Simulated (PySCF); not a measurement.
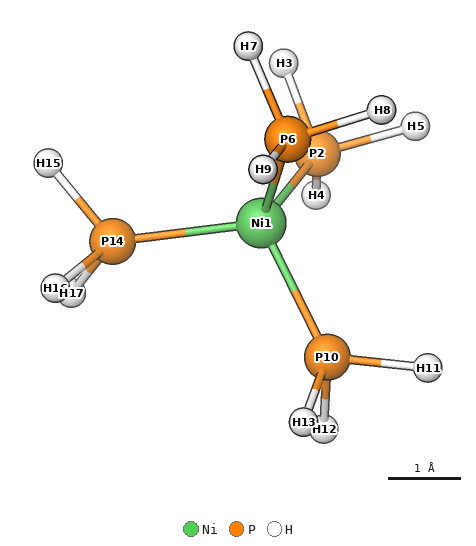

Figure 1. The input geometry (ball-and-stick view, seen at a tilt; atoms are numbered from 1 in the order of the input). Sticks mark near contacts. Bond lengths as drawn: H–P 1.43 Å and Ni–P 2.11 Å.

# NiP4H12: NMR shielding calculation

System: NiP4H12 (Ni(PH3)4).
Method: GIAO PBE/pcSseg-1 Ni:pcSseg-2 NMR shielding, non-relativistic, gas phase (PySCF 2.14.0).

The run did not end well. The geometry comes from this level: PBE0-D3(BJ)/def2-SVP. It belongs to a series of runs on one base structure; here: 4 CO to PH3.

## Input file
```
{"job": {"kind": "nmr", "xc": "PBE", "basis": {"default": "pcSseg-1", "Ni": "pcSseg-2"}, "pop": false}, "charge": 0, "multiplicity": 1}
Ni    -0.008375    -0.001404     0.004618
P     -0.010675    -0.028907     2.119234
H      0.516696    -1.114373     2.890398
H     -1.212433     0.050877     2.892954
H      0.662017     0.966031     2.899653
P      1.988341    -0.001966    -0.687505
H      2.895554    -1.084340    -0.448250
H      2.940284     0.995507    -0.299192
H      2.327075     0.089048    -2.075663
P     -0.992502     1.740388    -0.676215
H     -0.537690     3.061637    -0.362346
H     -2.354035     2.035736    -0.344966
H     -1.172898     2.037158    -2.065612
P     -0.996056    -1.715193    -0.742189
H     -0.541443    -3.047502    -0.477813
H     -1.174656    -1.959136    -2.141884
H     -2.357733    -2.024140    -0.424971
```

The first line tells a small driver script what to run in PySCF; the rest is the geometry in Å.

Hardware: 1 CPU thread, shared host.

Launched with:
```bash
OMP_NUM_THREADS=1 python <driver script> task.json out
```

## What the program printed
```
coarse grid: 62752 points
cycle   1  E = -2853.7618993432  dE =  2.543e+01  |g| = 9.792e+00  |ddm| = 1.107e+01
cycle   2  E = -2579.4605418177  dE =  2.743e+02  |g| = 5.105e+01  |ddm| = 1.903e+01
cycle   3  E = -2747.2415975836  dE = -1.678e+02  |g| = 3.436e+01  |ddm| = 8.607e+00
cycle   4  E = -2777.6592803283  dE = -3.042e+01  |g| = 2.969e+01  |ddm| = 5.048e+00
cycle   5  E = -2789.6580049166  dE = -1.200e+01  |g| = 2.791e+01  |ddm| = 3.077e+00
cycle   6  E = -2796.0104922924  dE = -6.352e+00  |g| = 2.693e+01  |ddm| = 4.095e+00
cycle   7  E = -2802.2979820212  dE = -6.287e+00  |g| = 2.599e+01  |ddm| = 3.867e+00
cycle   8  E = -2804.6641831576  dE = -2.366e+00  |g| = 2.553e+01  |ddm| = 3.485e+00
cycle   9  E = -2810.6720632552  dE = -6.008e+00  |g| = 2.469e+01  |ddm| = 3.623e+00
cycle  10  E = -2695.8627379415  dE =  1.148e+02  |g| = 1.132e+01  |ddm| = 6.503e+01
cycle  11  E = -2475.1093221294  dE =  2.208e+02  |g| = 6.072e+01  |ddm| = 6.728e+01
...
cycle 183  E = -2042.3059286535  dE =  1.810e+00  |g| = 8.486e+01  |ddm| = 7.776e-01
cycle 184  E = -2041.7254516309  dE =  5.805e-01  |g| = 8.489e+01  |ddm| = 9.477e-01
cycle 185  E = -2037.6140417648  dE =  4.111e+00  |g| = 8.522e+01  |ddm| = 5.061e-01
cycle 186  E = -2037.8831343827  dE = -2.691e-01  |g| = 8.518e+01  |ddm| = 6.221e-01
cycle 187  E = -2034.4815078487  dE =  3.402e+00  |g| = 8.546e+01  |ddm| = 3.952e-01
cycle 188  E = -2034.5646081334  dE = -8.310e-02  |g| = 8.544e+01  |ddm| = 1.386e-01
cycle 189  E = -2036.3362278016  dE = -1.772e+00  |g| = 8.534e+01  |ddm| = 9.476e-01
cycle 190  E = -1809.2082037514  dE =  2.271e+02  |g| = 3.629e+01  |ddm| = 1.325e+02
```

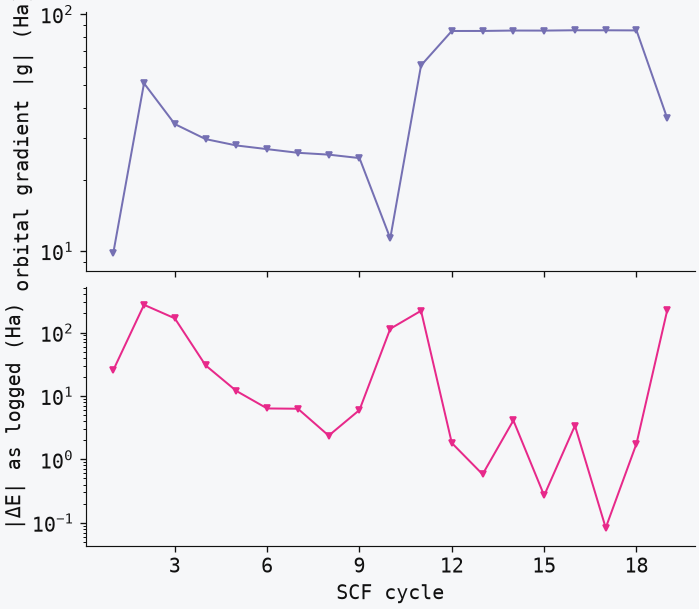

Figure 2. Convergence of the self-consistent field: orbital gradient |g| and size of the energy change against the SCF cycle. All cycles printed in the log are drawn one after another.

```
not converged; second-order solver
second-order solver failed: KeyError
SCF not converged, last energy = -1809.2082037514
```

## Outcome

```tsv
quantity	value
outcome	not converged
total energy	−1809.208204 hartree
HOMO	−3.83 eV
LUMO	−3.37 eV
dipole moment	547.60 D
wall time	8.7 min
peak memory	1.4 GiB
```

The run did not converge. At least one of its steps failed, so the values that rest on that step are not results.

Hardware used: one thread of Arm Neoverse V1. The machine was shared with other jobs.
